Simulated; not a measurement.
# Charge states of V_Si in SiC

A Si vacancy (V_Si) in SiC (F4̄3m), in a supercell of 54 atoms. The total energies were computed with r²SCAN. Zero on the horizontal axis is the valence edge.

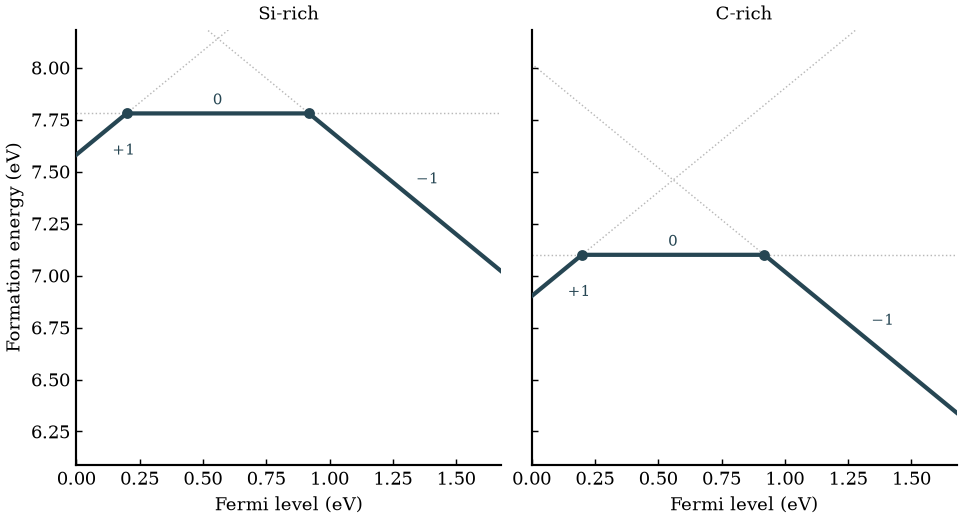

From the valence edge to the conduction edge the lowest charge state goes +1 → 0 → −1. The transition levels are ε(+1/0) = 0.20 eV and ε(0/−1) = 0.92 eV, counted from the valence edge. ε(+1/0) lies so close to a band edge that a cell of 54 atoms can't tell it from a shallow level. Going from Si-rich to C-rich conditions lowers all formation energies by 0.68 eV and leaves the transition levels where they are. Dotted lines continue the other charge states. Compounds other than the host aren't considered in these limits. Charge states from +2 to −2 were run. In charge states +2 and −2 carriers would sit in a band of the host, so they are left out. Charged states carry corrections for the periodic images and the potential's zero, of up to 0.65 eV. The gap is 1.68 eV in r²SCAN, as a rule still less than the measured one.

Measured cost of this study's runs, whether or not they are used above, all on 8 threads of Arm Neoverse N1, shared host:

| run | level | formula | atoms | charge | k-mesh | cutoff | runs | wall time |
| --- | --- | --- | --- | --- | --- | --- | --- | --- |
| relaxation of atoms | r2SCAN | Si26C27 | 53 | -2 to +2 | 2×2×2 | 500 eV | 3 | 2 to 2.6 min each |
| relaxation of atoms | r2SCAN, spin-polarised | Si26C27 | 53 | -2 to +2 | 2×2×2 | 500 eV | 7 | 4 to 7.7 min each |
| relaxation of atoms | r2SCAN | SiC | 2 | 0 | 6×6×6 | 500 eV | 1 | 1.6 s |
| SCF, from a saved state | r2SCAN | Si26C27 | 53 | -2 to +2 | 2×2×2 | 500 eV | 11 | 18 to 39 s each |
| SCF and fields at the nuclei, from a saved state | r2SCAN, spin-polarised | Si26C27 | 53 | -2 to +2 | 2×2×2 | 500 eV | 7 | 46 to 74 s each |
| SCF and bands | r2SCAN | SiC | 2 | 0 | 6×6×6 | 500 eV | 1 | 2.3 s |
| place-levels (post-processing) | r2SCAN | Si26C27 | 53 | 0 | – | – | 1 | 1.7 s |

Each time is that of one step. Some steps read the files of earlier runs, which need not all be listed here.
